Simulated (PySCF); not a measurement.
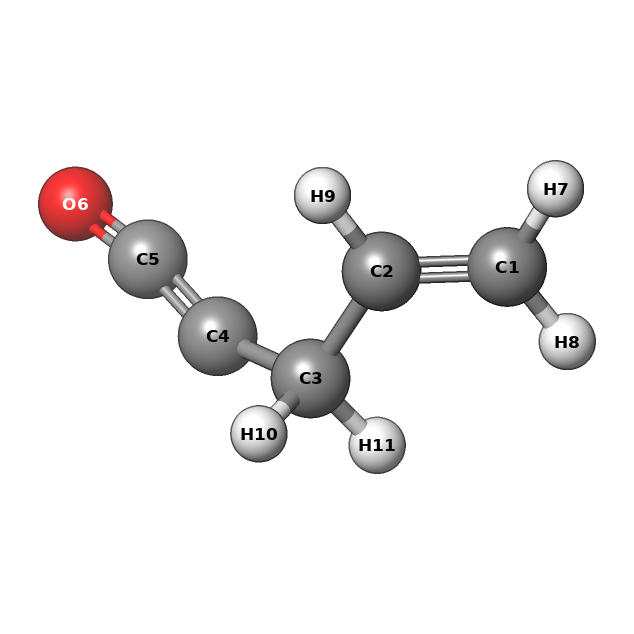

Charge 0, doublet. The computed structure is the end point of a GFN2-xTB optimisation. No frequency run is at hand to confirm it as a minimum. Level of theory: UKS B3LYP, pcH-1 on C H O, non-relativistic (PySCF 2.14.0).

Give the isotropic hyperfine couplings (Fermi-contact term alone) of C1, C2, C3, C4, C5, O6, H7, H8, H9, H10, H11.

```tsv
atom	isotope	a_iso (MHz)
C1	13C	0.0
C2	13C	3.2
C3	13C	−22.7
C4	13C	49.5
C5	13C	−49.2
O6	17O	−23.5
H7	1H	2.6
H8	1H	1.4
H9	1H	−0.9
H10	1H	120.8
H11	1H	60.6
```

The run warned: orbitally degenerate or nearly so: second-order g, spin-orbit hyperfine and D do not apply.

The PySCF run behind this (11 atoms in its input) took 71 s of wall time on one thread of Intel Xeon at 2.5 GHz, with a peak memory of 0.68 GiB. The host was shared with other jobs, which can slow a run.
